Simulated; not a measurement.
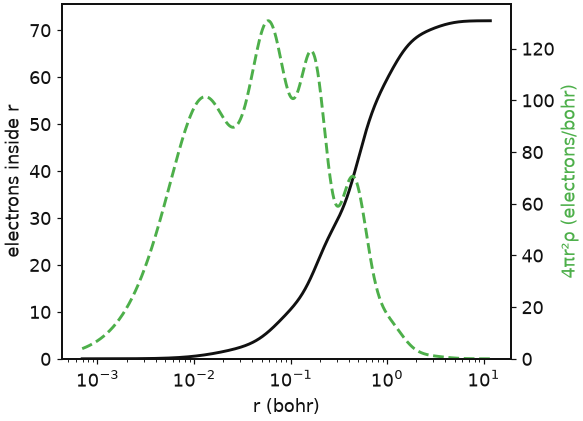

Atomic hafnium (Hf); electrons: [Xe] 4f14 5d3 6s1 (open shells shared over both j by 2j + 1). Method: Dirac Kohn-Sham, PBE, spin-unpolarised, spherical densities, point nucleus; computed with the in-house radial solver.

```
Z 72
configuration [Xe] 4f14 5d3 6s1
relativity Dirac
functional pbe,pbe
spin unpolarised
j_filling average
nucleus point
c 137.035999084
```

The plot shows the number of electrons inside radius r (solid) and the radial density 4πr²ρ (dashed).

Describe it and give its main numbers.

Answer. The count levels off at 72 electrons. Half of them lie within 0.406 bohr, 90 % within 1.39 bohr and 99 % within 4.12 bohr. The radial density has minima at 0.0252, 0.106 and 0.308 bohr, where the count stands at 2.0, 11.1 and 29.8; these part the shells that the density resolves.

Cost: the run behind this needed 0.2 s (wall time) on one thread (processor not recorded).
